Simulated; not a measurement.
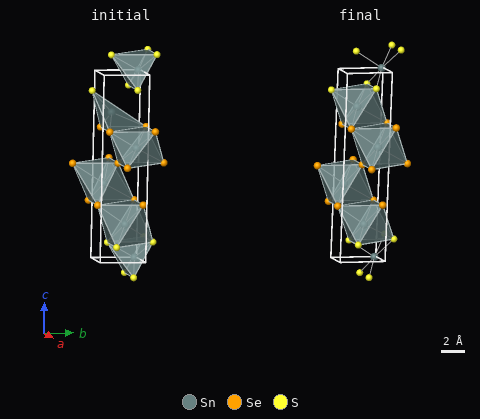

The structure of a crystal of Sn$_{5}$Se$_{3}$S$_{2}$ (a generated structure, set up in P1) (coarse preliminary run) before (left) and after (right) a relaxation, at one scale.

A polyhedral model of the cell of the calculation, reduced to other axes, seen slightly off an axis. Lengths and directions refer to the drawn axes.

Computed with an electronic-structure code, DFT PBE, scalar-relativistic, plane waves, PAW.

Input
```yaml
crystal:
  lattice:
    - [-2.2050623667, 3.6949535737, 0.0322795228]
    - [-4.3022555796, 0.062278285, 0.0626746984]
    - [-2.4248318203, 1.2568495944, 17.1760820522]
  atoms:
    - { symbol: Sn, position: [0.3641845957, 0.4349906799, 0.8065655917] }
    - { symbol: Sn, position: [0.8169968533, 0.7983969764, 0.6001146161] }
    - { symbol: Sn, position: [0.2250867115, 0.1692687839, 0.3970275367] }
    - { symbol: Sn, position: [0.5889847845, 0.5012699505, 0.214485568] }
    - { symbol: Sn, position: [0.9675075563, 0.9818886552, 0.0007889891] }
    - { symbol: Se, position: [0.0902692097, 0.1526648419, 0.69603627] }
    - { symbol: Se, position: [0.4708227753, 0.4943674699, 0.4816707319] }
    - { symbol: Se, position: [0.9155404587, 0.9174908382, 0.3009267999] }
    - { symbol: S, position: [0.6973966762, 0.6851512464, 0.9108834859] }
    - { symbol: S, position: [0.3632103789, 0.3645105576, 0.0915004107] }
basis:
  ecutwfc: 420
kpoints:
  mp_grid: { grid: [6, 6, 6] }
hamiltonian:
  xc: pbe
scf:
  occupations: { method: gaussian, width: 0.2 }
  lower_state_search: "off"
output:
  forces: true
  stress: true
  eigenvalues: true
relax:
  adjacent_minimum: "off"
  f_tol: 0.025
  max_steps: 60
  cell: { stress_tol: 0.25 }
```

Command:
```bash
dft run input.yaml --threads 4 --pin off --max-ram 8192MiB --backend cpu --events-out ev --progress --plain --runs-dir out
```

### Describe what moved and what it gained.

The largest move relative to the cell is that of Sn4, 0.50 Å along [0 3 1]. Largest moves by element: Sn 0.50 Å, Se 0.39 Å, S 0.35 Å. The drawn cell changes as follows: a 4.195 → 4.216 Å (+0.5 %), b 4.303 → 4.258 Å (−1.0 %), c 17.257 → 17.421 Å (+0.9 %), α 84.6° → 82.6°, β 83.8° → 83.1°, γ 60.8° → 60.3°; the volume changes by −0.5 %. Among the contacts that change: Sn4–S10 3.695 → 3.085 Å, Sn2–Se7 3.452 → 2.956 Å, Sn5–S10 3.550 → 3.099 Å, Sn4–S10 (another image) 3.513 → 3.077 Å. Among the angles between lasting bonds that change: Sn4–S10–Sn5 111.1° → 92.8°, Se8–Sn4–S10 108.7° → 93.7°, Sn4–S10–Sn5 105.7° → 92.7°. The space group stays P1 (No. 1). Over 5 accepted moves (6 points after the start) the energy falls by 124 meV per atom. The largest force component goes from 2.1 to 0.017 eV/Å. The pressure goes from 2.57 to −0.03 GPa. The SCF was repeated once at an unchanged geometry on a basis and grid sized afresh for the cell, which shifted the energy by less than 0.05 meV per atom at most.

Cost: a run of the PBE cell relaxation behind this (10 atoms in its input) took 6.7 min of wall time on 4 threads of Intel Xeon Platinum 8488C (Sapphire Rapids), with a peak memory of 2 GiB. The host was shared with other jobs. The program was a development build.
